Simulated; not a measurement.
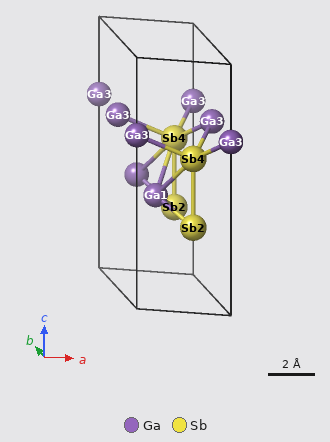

Fig. 1: The input geometry (ball-and-stick view of the 1 × 2 repeat of the cell, with the vacuum cut short, seen slightly off an axis; atoms are numbered from 1 in the order of the input). An atom can appear more than once, as a periodic image. Near neighbours in the periodic cell (some may lie outside the picture): Ga has 6 Sb at 2.72 to 3.23 Å; Sb has 3 Ga at 2.72 Å and 1 Sb at 3.07 Å; Ga has 3 Sb at 2.77 Å; Sb has 6 Ga at 2.77 to 3.23 Å and 1 Sb at 3.07 Å.

## Geometry relaxation of GaSb (part 1 of 2)

- system: GaSb (slab, 4 atoms in the cell)
- method: DFT PBE+D3(BJ), scalar-relativistic, plane waves, PAW, PAW set soft_1, no spin polarisation

The input holds or restrains some coordinates. Forces given for the steps count only the free coordinates. Figures and captions count atoms from 1; the log counts them from 0 in places.

### The input
```yaml
crystal:
  lattice:
    - [4.3491655207, 0.0, 0.0]
    - [-2.1745827604, 3.7664878262, 0.0]
    - [0.0, 0.0, 18.9102906451]
  atoms:
    - { symbol: Ga, position: [0.3333333333, 0.6666666667, 0.2933250675] }
    - { symbol: Sb, position: [0.6666666667, 0.3333333333, 0.2379656709] }
    - { symbol: Ga, position: [1.0, 1.0, 0.4620298289] }
    - { symbol: Sb, position: [0.6666666667, 1.3333333333, 0.4003893794] }
basis:
  ecutwfc: 420
kpoints:
  mp_grid: { grid: [6, 6, 1] }
hamiltonian:
  xc: pbe
  pseudopotentials: { kind: paw, paw: { folder: soft_1 } }
  dispersion: d3bj
scf:
  occupations: { method: gaussian, width: 0.05 }
output:
  forces: true
  eigenvalues: true
  write_density: true
  write_potential: true
  elf: true
  volumetric_format: npy
relax:
  adjacent_minimum: "off"
  f_tol: 0.003
  max_steps: 20
  constraints: [{ site: 1 }, { sites: [0, 2, 3], fix: xy }]
efield:
  axis: 3
  dipole_correction: true
  ramp_width: 0.04
```

Hardware: 1 thread of Arm Neoverse N1, 24 GiB of memory available, shared host.

Command:
```bash
dft run input.yaml --threads 1 --pin off --max-ram 3072MiB --backend cpu --events-out ev --progress --plain --runs-dir out
```

### The program's output
```
Engine: dft, aarch64-unknown-linux-gnu
Pseudopotentials: kind: paw
Pseudopotential: Ga, paw, valence charge 13, recommended cutoff 420 eV (normal), [file]
Pseudopotential: Sb, paw, valence charge 15, recommended cutoff 420 eV (normal), [file]
Functional definition: PBE
  parameter kappa = 0.804
  parameter beta = 0.06672455060314922
  exchange = pbe_x(kappa = kappa, mu = beta*pi^2/3)
  correlation = pbe_c(beta = beta)
Crystal: 4 atoms, lattice volume = 309.771 Å³
Basis set: ecut = 420 eV, 6069 PW (Γ), exchange–correlation on 60×60×256 points (8 copies of the dense FFT grid, shifted against one another)
Bands: 34, of which v1, the nominal top of the filled ones, is band 28 counted from 1 (27 counted from 0)
Symmetry: 6 space group operations
Space group: P3m1 (ITA 156), of the structure as read, at distance tolerance 6.8e-5 Å
k-points: 7 of 36 (time reversal used)
Non-local potential: Ga, projectors of the file, l = 0: 2, l = 1: 2, l = 2: 3, l = 3: 1
Non-local potential: Sb, projectors of the file, l = 0: 2, l = 1: 2, l = 2: 2, l = 3: 1
PAW form: soft (Blöchl's): semilocal exchange-correlation on the pseudo side does not see the compensation charge
PAW one-centre angular grid: Ga, 590 points (default); XC on 64 Gauss nodes
PAW one-centre angular grid: Sb, 590 points (default); XC on 64 Gauss nodes
Initial density: superposition of atomic densities (neutral atoms: chi_scale 0, normalization atom)
Initial wavefunctions: pseudopotential atomic-orbital guess
Functional: x = pbe(κ = 0.804, μ = 0.2195149727645171), c = pbe(β = 0.06672455060314922)
iter 1 solved again at ethr=1.42e-3 eV; its pass at ethr=3.10e-3 eV (dr2=7.98e-1 eV) is discarded
SCF iter   1: F=—  HF=-20535.171436 eV  |F-HF|=—  |Δ(HF+E_count)|=         —  Δρ=1.29e-2  dr2=8.11e-1  ethr=1.42e-3  p=-0.000 e·Å  D=-2.03e-6 V/Å  ΔV_dip=0.00 eV  dr2_dipole=2.34e-2  V_vac-E_F(+/−)=5.13/5.13 eV  ⟨swp⟩=1.0  Hψ=1361  notcnv=0
efield: sawtooth ramp at fractional position 0.8300 (placed from the atoms, in the widest stretch of the axis that holds none; the zero of the levels goes with the place), width 0.0400; the density the first Hamiltonian is built on has a dipole p = -0.000 e·Å; the dipole correction subtracts the counter field D = -2.03e-6 V/Å, which shifts the + side's vacuum level by +0.00 eV against the − side's; the planar-averaged density in the ramp window peaks in size at 2.6e-6 e/Å³
preconditioner: auto → LDOS  [insulator: Δε(μ)=0.101 eV  Ē_g=12.841 eV  σ=0.050 eV  W_gap=0.65  n_scr=54 (ndim 8)  ℏωp=12.7 eV  f_vac=0.584  D(μ)=2.16/eV (n_scr^D=6)  ε∞_Penn≈2.0  β→1.0]
SCF iter   2: F=—  HF=-20535.086326 eV  |F-HF|=—  |Δ(HF+E_count)|=   8.51e-2  Δρ=6.00e-3  dr2=2.17e-1  ethr=1.42e-3  p=-0.069 e·Å  D=-4.05e-2 V/Å  ΔV_dip=0.77 eV  dr2_dipole=7.49e-2  V_vac-E_F(+/−)=4.55/3.78 eV  ⟨swp⟩=4.4  Hψ=582  notcnv=0  defer=4
SCF iter   3: F=—  HF=-20535.064302 eV  |F-HF|=—  |Δ(HF+E_count)|=   2.20e-2  Δρ=3.18e-3  dr2=3.37e-2  ethr=3.87e-4  p=-0.036 e·Å  D=-2.13e-2 V/Å  ΔV_dip=0.40 eV  dr2_dipole=4.26e-4  V_vac-E_F(+/−)=4.46/4.06 eV  ⟨swp⟩=3.0  Hψ=536  notcnv=0  defer=10
SCF iter   4: F=—  HF=-20535.046799 eV  |F-HF|=—  |Δ(HF+E_count)|=   1.75e-2  Δρ=1.08e-3  dr2=6.96e-3  ethr=6.01e-5  p=-0.034 e·Å  D=-2.00e-2 V/Å  ΔV_dip=0.38 eV  dr2_dipole=9.40e-4  V_vac-E_F(+/−)=4.39/4.02 eV  ⟨swp⟩=2.0  Hψ=386  notcnv=0  defer=10
SCF iter   5: F=—  HF=-20535.045157 eV  |F-HF|=—  |Δ(HF+E_count)|=   1.64e-3  Δρ=4.01e-4  dr2=2.15e-3  ethr=1.24e-5  p=-0.030 e·Å  D=-1.77e-2 V/Å  ΔV_dip=0.33 eV  dr2_dipole=8.37e-4  V_vac-E_F(+/−)=4.33/4.00 eV  ⟨swp⟩=2.0  Hψ=358  notcnv=0  defer=10
SCF iter   6: F=—  HF=-20535.044951 eV  |F-HF|=—  |Δ(HF+E_count)|=   2.07e-4  Δρ=1.02e-4  dr2=2.12e-4  ethr=3.84e-6  p=-0.026 e·Å  D=-1.50e-2 V/Å  ΔV_dip=0.28 eV  dr2_dipole=5.17e-5  V_vac-E_F(+/−)=4.28/4.00 eV  ⟨swp⟩=2.1  Hψ=298  notcnv=0  defer=10
SCF iter   7: F=—  HF=-20535.045017 eV  |F-HF|=—  |Δ(HF+E_count)|=   6.66e-5  Δρ=3.67e-5  dr2=8.62e-6  ethr=3.79e-7  p=-0.023 e·Å  D=-1.36e-2 V/Å  ΔV_dip=0.26 eV  dr2_dipole=7.42e-7  V_vac-E_F(+/−)=4.26/4.00 eV  ⟨swp⟩=2.3  Hψ=311  notcnv=0  defer=10
SCF iter   8: F=—  HF=-20535.045021 eV  |F-HF|=—  |Δ(HF+E_count)|=   3.98e-6  Δρ=1.25e-5  dr2=9.41e-7  ethr=1.54e-8  p=-0.023 e·Å  D=-1.33e-2 V/Å  ΔV_dip=0.25 eV  dr2_dipole=3.94e-9  V_vac-E_F(+/−)=4.25/4.00 eV  ⟨swp⟩=2.1  Hψ=358  notcnv=0  defer=10
SCF iter   9: F=-20535.045022 eV  HF=-20535.045022 eV  |F-HF|=1.26e-7  |Δ(HF+E_count)|=   6.51e-7  Δρ=6.09e-6  dr2=1.86e-7  ethr=4.02e-10  p=-0.023 e·Å  D=-1.32e-2 V/Å  ΔV_dip=0.25 eV  dr2_dipole=8.63e-9  V_vac-E_F(+/−)=4.25/4.00 eV  ⟨swp⟩=19.1  Hψ=2051  notcnv=0
SCF 1 converged in 9 iterations: F = -20535.045022 eV  dr2 = 1.86e-7
  greatest PAW one-centre occupation: 0.996 electrons in one spin orbital (limit 2), on the Sb atom at site 3 (counted from 0), in its partial waves of l = 2
relax step   1: F+E_penalty+E_count = -20535.04502174 eV  Δ(F+E_penalty+E_count) = +0.000e0 eV  max|allowed force component| = 2.162e-1 eV/Å  Δτ_max = 0.0000 Å  (9 SCF iters, dr2 threshold 2.25e-7 eV, accepted)
Initial density: handed on by an earlier stage of this run
Initial wavefunctions: those handed on with the density
iter 1 solved again at ethr=3.93e-5 eV; its pass at ethr=3.10e-3 eV (dr2=2.20e-2 eV) is discarded
SCF iter   1: F=—  HF=-20535.037300 eV  |F-HF|=—  |Δ(HF+E_count)|=         —  Δρ=3.29e-3  dr2=2.26e-2  ethr=3.93e-5  p=-0.023 e·Å  D=-1.32e-2 V/Å  ΔV_dip=0.25 eV  dr2_dipole=5.80e-4  V_vac-E_F(+/−)=4.23/3.98 eV  ⟨swp⟩=2.1  Hψ=1074  notcnv=0  defer=9
efield: sawtooth ramp at fractional position 0.8300 (handed on by an earlier solve), width 0.0400; the density the first Hamiltonian is built on has a dipole p = -0.023 e·Å; the dipole correction subtracts the counter field D = -1.32e-2 V/Å, which shifts the + side's vacuum level by +0.25 eV against the − side's; the planar-averaged density in the ramp window peaks in size at 5.7e-6 e/Å³
preconditioner: auto → LDOS  [insulator: Δε(μ)=0.060 eV  Ē_g=12.958 eV  σ=0.050 eV  W_gap=0.60  n_scr=54 (ndim 8)  ℏωp=12.7 eV  f_vac=0.591  D(μ)=4.51/eV (n_scr^D=8)  ε∞_Penn≈2.0  β→1.0]
SCF iter   2: F=—  HF=-20535.035271 eV  |F-HF|=—  |Δ(HF+E_count)|=   2.03e-3  Δρ=1.22e-3  dr2=5.95e-3  ethr=3.93e-5  p=-0.017 e·Å  D=-9.93e-3 V/Å  ΔV_dip=0.19 eV  dr2_dipole=5.18e-4  V_vac-E_F(+/−)=4.18/3.99 eV  ⟨swp⟩=2.0  Hψ=458  notcnv=0  defer=9
SCF iter   3: F=—  HF=-20535.034429 eV  |F-HF|=—  |Δ(HF+E_count)|=   8.42e-4  Δρ=4.75e-4  dr2=1.06e-3  ethr=1.06e-5  p=-0.016 e·Å  D=-9.17e-3 V/Å  ΔV_dip=0.17 eV  dr2_dipole=1.10e-5  V_vac-E_F(+/−)=4.18/4.00 eV  ⟨swp⟩=2.0  Hψ=451  notcnv=0  defer=9
SCF iter   4: F=—  HF=-20535.034291 eV  |F-HF|=—  |Δ(HF+E_count)|=   1.38e-4  Δρ=1.63e-4  dr2=2.20e-4  ethr=1.90e-6  p=-0.015 e·Å  D=-8.68e-3 V/Å  ΔV_dip=0.16 eV  dr2_dipole=1.07e-9  V_vac-E_F(+/−)=4.17/4.01 eV  ⟨swp⟩=2.0  Hψ=417  notcnv=0  defer=9
SCF iter   5: F=—  HF=-20535.034259 eV  |F-HF|=—  |Δ(HF+E_count)|=   3.12e-5  Δρ=9.39e-5  dr2=5.23e-5  ethr=3.93e-7  p=-0.014 e·Å  D=-8.38e-3 V/Å  ΔV_dip=0.16 eV  dr2_dipole=1.03e-5  V_vac-E_F(+/−)=4.17/4.01 eV  ⟨swp⟩=2.0  Hψ=354  notcnv=0  defer=9
SCF iter   6: F=—  HF=-20535.034253 eV  |F-HF|=—  |Δ(HF+E_count)|=   6.22e-6  Δρ=2.53e-5  dr2=8.70e-6  ethr=9.33e-8  p=-0.014 e·Å  D=-8.10e-3 V/Å  ΔV_dip=0.15 eV  dr2_dipole=2.58e-6  V_vac-E_F(+/−)=4.17/4.01 eV  ⟨swp⟩=2.0  Hψ=353  notcnv=0  defer=9
SCF iter   7: F=-20535.034253 eV  HF=-20535.034254 eV  |F-HF|=1.33e-6  |Δ(HF+E_count)|=   1.01e-6  Δρ=1.13e-5  dr2=1.33e-6  ethr=5.22e-9  p=-0.014 e·Å  D=-7.95e-3 V/Å  ΔV_dip=0.15 eV  dr2_dipole=3.86e-7  V_vac-E_F(+/−)=4.17/4.02 eV  ⟨swp⟩=17.0  Hψ=2086  notcnv=0
SCF 2 converged in 7 iterations: F = -20535.034253 eV  dr2 = 1.33e-6
[... from here on the iterations of each SCF are left out, up to the last one ...]
relax step   2: F+E_penalty+E_count = -20535.03425276 eV  Δ(F+E_penalty+E_count) = +1.077e-2 eV  max|allowed force component| = 1.353e-1 eV/Å  Δτ_max = 0.1546 Å  (7 SCF iters, dr2 threshold 2.92e-6 eV, rejected (line search))
efield: sawtooth ramp at fractional position 0.8300 (handed on by an earlier solve), width 0.0400; the density the first Hamiltonian is built on has a dipole p = -0.014 e·Å; the dipole correction subtracts the counter field D = -7.96e-3 V/Å, which shifts the + side's vacuum level by +0.15 eV against the − side's; the planar-averaged density in the ramp window peaks in size at 2.2e-6 e/Å³
preconditioner: auto → LDOS  [insulator: Δε(μ)=0.056 eV  Ē_g=13.008 eV  σ=0.050 eV  W_gap=0.57  n_scr=54 (ndim 8)  ℏωp=12.7 eV  f_vac=0.597  D(μ)=4.19/eV (n_scr^D=8)  ε∞_Penn≈1.9  β→1.0]
SCF 3 converged in 8 iterations: F = -20535.050955 eV  dr2 = 2.10e-8
relax step   3: F+E_penalty+E_count = -20535.05095463 eV  Δ(F+E_penalty+E_count) = -5.933e-3 eV  max|allowed force component| = 3.236e-2 eV/Å  Δτ_max = 0.0582 Å  (8 SCF iters, dr2 threshold 1.00e-7 eV, accepted)
efield: sawtooth ramp at fractional position 0.8300 (handed on by an earlier solve), width 0.0400; the density the first Hamiltonian is built on has a dipole p = -0.017 e·Å; the dipole correction subtracts the counter field D = -9.71e-3 V/Å, which shifts the + side's vacuum level by +0.18 eV against the − side's; the planar-averaged density in the ramp window peaks in size at 3.1e-6 e/Å³
preconditioner: auto → LDOS  [metal: Δε(μ)=0.037 eV  Ē_g=13.006 eV  σ=0.050 eV  W_gap=0.40  n_scr=54 (ndim 8)  ℏωp=12.7 eV  f_vac=0.597  D(μ)=4.53/eV (n_scr^D=8)  β→1.0]
SCF 4 converged in 7 iterations: F = -20535.051515 eV  dr2 = 1.18e-8
relax step   4: F+E_penalty+E_count = -20535.05151504 eV  Δ(F+E_penalty+E_count) = -5.604e-4 eV  max|allowed force component| = 3.077e-2 eV/Å  Δτ_max = 0.0157 Å  (7 SCF iters, dr2 threshold 6.55e-8 eV, accepted)
efield: sawtooth ramp at fractional position 0.8300 (handed on by an earlier solve), width 0.0400; the density the first Hamiltonian is built on has a dipole p = -0.016 e·Å; the dipole correction subtracts the counter field D = -9.58e-3 V/Å, which shifts the + side's vacuum level by +0.18 eV against the − side's; the planar-averaged density in the ramp window peaks in size at 3.4e-6 e/Å³
preconditioner: auto → LDOS  [insulator: Δε(μ)=0.237 eV  Ē_g=13.104 eV  σ=0.050 eV  W_gap=0.84  n_scr=54 (ndim 8)  ℏωp=12.7 eV  f_vac=0.597  D(μ)=2.47/eV (n_scr^D=6)  ε∞_Penn≈1.9  β→1.0]
SCF 5 converged in 8 iterations: F = -20535.051943 eV  dr2 = 1.65e-8
relax step   5: F+E_penalty+E_count = -20535.05194295 eV  Δ(F+E_penalty+E_count) = -4.279e-4 eV  max|allowed force component| = 1.330e-1 eV/Å  Δτ_max = 0.1476 Å  (8 SCF iters, dr2 threshold 5.92e-8 eV, accepted)
efield: sawtooth ramp at fractional position 0.8300 (handed on by an earlier solve), width 0.0400; the density the first Hamiltonian is built on has a dipole p = -0.010 e·Å; the dipole correction subtracts the counter field D = -5.87e-3 V/Å, which shifts the + side's vacuum level by +0.11 eV against the − side's; the planar-averaged density in the ramp window peaks in size at 5.4e-6 e/Å³
preconditioner: auto → LDOS  [insulator: Δε(μ)=0.062 eV  Ē_g=13.110 eV  σ=0.050 eV  W_gap=0.61  n_scr=54 (ndim 8)  ℏωp=12.7 eV  f_vac=0.602  D(μ)=3.60/eV (n_scr^D=8)  ε∞_Penn≈1.9  β→1.0]
SCF 6 converged in 7 iterations: F = -20535.035057 eV  dr2 = 2.19e-6
relax step   6: F+E_penalty+E_count = -20535.03505710 eV  Δ(F+E_penalty+E_count) = +1.689e-2 eV  max|allowed force component| = 2.681e-1 eV/Å  Δτ_max = 0.1905 Å  (7 SCF iters, dr2 threshold 1.60e-5 eV, rejected (line search))
efield: sawtooth ramp at fractional position 0.8300 (handed on by an earlier solve), width 0.0400; the density the first Hamiltonian is built on has a dipole p = -0.002 e·Å; the dipole correction subtracts the counter field D = -1.25e-3 V/Å, which shifts the + side's vacuum level by +0.02 eV against the − side's; the planar-averaged density in the ramp window peaks in size at 5.8e-6 e/Å³
preconditioner: auto → LDOS  [insulator: Δε(μ)=0.119 eV  Ē_g=13.021 eV  σ=0.050 eV  W_gap=0.64  n_scr=54 (ndim 8)  ℏωp=12.7 eV  f_vac=0.594  D(μ)=2.04/eV (n_scr^D=6)  ε∞_Penn≈1.9  β→1.0]
SCF 7 converged in 8 iterations: F = -20535.053083 eV  dr2 = 2.18e-8
relax step   7: F+E_penalty+E_count = -20535.05308341 eV  Δ(F+E_penalty+E_count) = -1.140e-3 eV  max|allowed force component| = 1.475e-1 eV/Å  Δτ_max = 0.0918 Å  (8 SCF iters, dr2 threshold 1.00e-7 eV, accepted)
efield: sawtooth ramp at fractional position 0.8300 (handed on by an earlier solve), width 0.0400; the density the first Hamiltonian is built on has a dipole p = -0.014 e·Å; the dipole correction subtracts the counter field D = -8.38e-3 V/Å, which shifts the + side's vacuum level by +0.16 eV against the − side's; the planar-averaged density in the ramp window peaks in size at 5.8e-6 e/Å³
preconditioner: auto → LDOS  [insulator: Δε(μ)=0.159 eV  Ē_g=13.062 eV  σ=0.050 eV  W_gap=0.84  n_scr=54 (ndim 8)  ℏωp=12.7 eV  f_vac=0.596  D(μ)=2.44/eV (n_scr^D=6)  ε∞_Penn≈1.9  β→1.0]
SCF 8 converged in 4 iterations: F = -20535.056982 eV  dr2 = 1.93e-5
relax step   8: F+E_penalty+E_count = -20535.05698223 eV  Δ(F+E_penalty+E_count) = -3.899e-3 eV  max|allowed force component| = 6.678e-2 eV/Å  Δτ_max = 0.0489 Å  (4 SCF iters, dr2 threshold 2.18e-5 eV, accepted)
efield: sawtooth ramp at fractional position 0.8300 (handed on by an earlier solve), width 0.0400; the density the first Hamiltonian is built on has a dipole p = -0.008 e·Å; the dipole correction subtracts the counter field D = -4.44e-3 V/Å, which shifts the + side's vacuum level by +0.08 eV against the − side's; the planar-averaged density in the ramp window peaks in size at 4.7e-6 e/Å³
preconditioner: auto → LDOS  [insulator: Δε(μ)=0.194 eV  Ē_g=13.072 eV  σ=0.050 eV  W_gap=0.86  n_scr=54 (ndim 8)  ℏωp=12.7 eV  f_vac=0.598  D(μ)=2.58/eV (n_scr^D=6)  ε∞_Penn≈1.9  β→1.0]
SCF 9 converged in 6 iterations: F = -20535.056935 eV  dr2 = 3.39e-7
relax step   9: F+E_penalty+E_count = -20535.05693494 eV  Δ(F+E_penalty+E_count) = +4.729e-5 eV  max|allowed force component| = 6.262e-2 eV/Å  Δτ_max = 0.0596 Å  (6 SCF iters, dr2 threshold 9.14e-7 eV, rejected (line search))
efield: sawtooth ramp at fractional position 0.8300 (handed on by an earlier solve), width 0.0400; the density the first Hamiltonian is built on has a dipole p = -0.011 e·Å; the dipole correction subtracts the counter field D = -6.58e-3 V/Å, which shifts the + side's vacuum level by +0.12 eV against the − side's; the planar-averaged density in the ramp window peaks in size at 5.8e-6 e/Å³
preconditioner: auto → LDOS  [insulator: Δε(μ)=0.151 eV  Ē_g=13.061 eV  σ=0.050 eV  W_gap=0.85  n_scr=54 (ndim 8)  ℏωp=12.7 eV  f_vac=0.596  D(μ)=2.54/eV (n_scr^D=6)  ε∞_Penn≈1.9  β→1.0]
SCF 10 converged in 8 iterations: F = -20535.057003 eV  dr2 = 1.73e-9
relax step  10: F+E_penalty+E_count = -20535.05700318 eV  Δ(F+E_penalty+E_count) = -2.095e-5 eV  max|allowed force component| = 6.711e-2 eV/Å  Δτ_max = 0.0000 Å  (8 SCF iters, accepted)
efield: sawtooth ramp at fractional position 0.8300 (handed on by an earlier solve), width 0.0400; the density the first Hamiltonian is built on has a dipole p = -0.007 e·Å; the dipole correction subtracts the counter field D = -4.25e-3 V/Å, which shifts the + side's vacuum level by +0.08 eV against the − side's; the planar-averaged density in the ramp window peaks in size at 4.6e-6 e/Å³
preconditioner: auto → LDOS  [insulator: Δε(μ)=0.193 eV  Ē_g=13.072 eV  σ=0.050 eV  W_gap=0.86  n_scr=54 (ndim 8)  ℏωp=12.7 eV  f_vac=0.599  D(μ)=2.58/eV (n_scr^D=6)  ε∞_Penn≈1.9  β→1.0]
SCF 11 converged in 6 iterations: F = -20535.056934 eV  dr2 = 4.61e-7
relax step  11: F+E_penalty+E_count = -20535.05693405 eV  Δ(F+E_penalty+E_count) = +6.914e-5 eV  max|allowed force component| = 6.307e-2 eV/Å  Δτ_max = 0.0599 Å  (6 SCF iters, dr2 threshold 9.23e-7 eV, rejected (line search))
efield: sawtooth ramp at fractional position 0.8300 (handed on by an earlier solve), width 0.0400; the density the first Hamiltonian is built on has a dipole p = -0.011 e·Å; the dipole correction subtracts the counter field D = -6.57e-3 V/Å, which shifts the + side's vacuum level by +0.12 eV against the − side's; the planar-averaged density in the ramp window peaks in size at 5.5e-6 e/Å³
preconditioner: auto → LDOS  [insulator: Δε(μ)=0.172 eV  Ē_g=13.058 eV  σ=0.050 eV  W_gap=0.87  n_scr=54 (ndim 8)  ℏωp=12.7 eV  f_vac=0.597  D(μ)=2.59/eV (n_scr^D=6)  ε∞_Penn≈1.9  β→1.0]
SCF 12 converged in 7 iterations: F = -20535.057988 eV  dr2 = 1.05e-8
relax step  12: F+E_penalty+E_count = -20535.05798843 eV  Δ(F+E_penalty+E_count) = -9.852e-4 eV  max|allowed force component| = 1.233e-2 eV/Å  Δτ_max = 0.0300 Å  (7 SCF iters, dr2 threshold 1.00e-7 eV, accepted)
efield: sawtooth ramp at fractional position 0.8300 (handed on by an earlier solve), width 0.0400; the density the first Hamiltonian is built on has a dipole p = -0.010 e·Å; the dipole correction subtracts the counter field D = -5.60e-3 V/Å, which shifts the + side's vacuum level by +0.11 eV against the − side's; the planar-averaged density in the ramp window peaks in size at 5.2e-6 e/Å³
preconditioner: auto → LDOS  [insulator: Δε(μ)=0.169 eV  Ē_g=13.059 eV  σ=0.050 eV  W_gap=0.87  n_scr=54 (ndim 8)  ℏωp=12.7 eV  f_vac=0.597  D(μ)=2.58/eV (n_scr^D=6)  ε∞_Penn≈1.9  β→1.0]
SCF 13 converged in 6 iterations: F = -20535.058018 eV  dr2 = 6.80e-9
relax step  13: F+E_penalty+E_count = -20535.05801838 eV  Δ(F+E_penalty+E_count) = -2.995e-5 eV  max|allowed force component| = 3.555e-3 eV/Å  Δτ_max = 0.0076 Å  (6 SCF iters, accepted)
```

The PBE+D3(BJ) relaxation behind this (4 atoms in its input) took 2.9 min on one thread of Arm Neoverse N1. The machine was shared, so the time is rough. The program was a development build.
